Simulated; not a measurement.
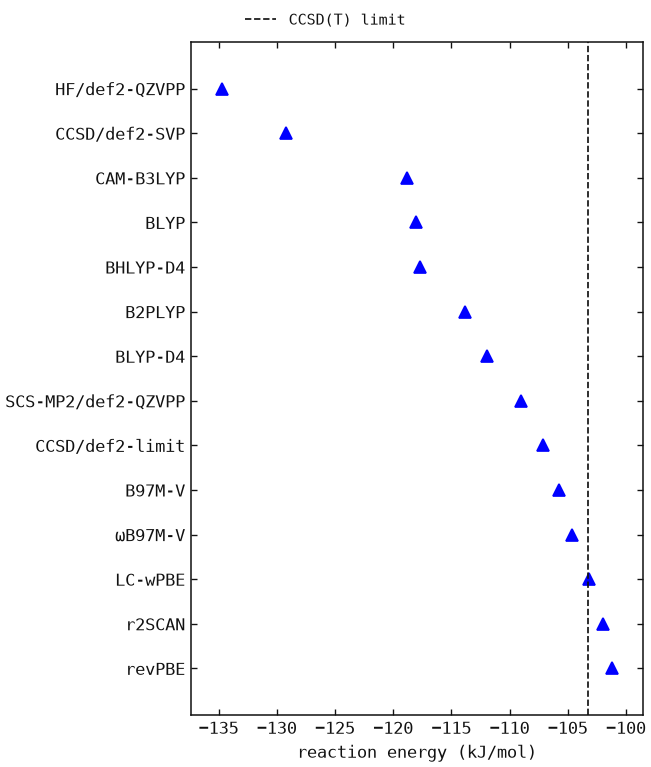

Electronic reaction energy of CH₈B₂Si (BC(B)[SiH3]) + SiH₄O (O[SiH3]) → BSiH₅O (BO[SiH3]) + CH₇BSi (BC[SiH3]) (SMILES in brackets) at several levels (functionals in def2-TZVPP unless a basis is named), isolated molecules at PBE0-D4 triple-zeta geometries, minima by their frequencies, no zero-point or thermal terms. The line is frozen-core CCSD(T) at the basis limit (MP2 extrapolated from triple and quadruple zeta, plus CCSD(T) less MP2 in a smaller set). B2PLYP holds a correlation term that converges slowly with the basis, so part of the distance to the limit is basis error. No dispersion term is added to CAM-B3LYP, BLYP, B2PLYP, LC-wPBE, r2SCAN and revPBE. The distance of CCSD/def2-SVP and SCS-MP2/def2-QZVPP to the limit includes basis error.

### What do zero-point energy and temperature add?

Zero-point change 0.8 kJ/mol; at 298.15 K and 1 bar the CCSD(T) limit plus thermal terms gives an enthalpy of reaction of −102.5 and a free energy of −104.9 kJ/mol (harmonic PBE0-D4 modes, ideal gas).

### Which level comes closest to the line (CCSD(T) limit), and which misses most?

Closest LC-wPBE (−103.2 kJ/mol), against −103.3 kJ/mol; farthest HF/def2-QZVPP (−134.7 kJ/mol).
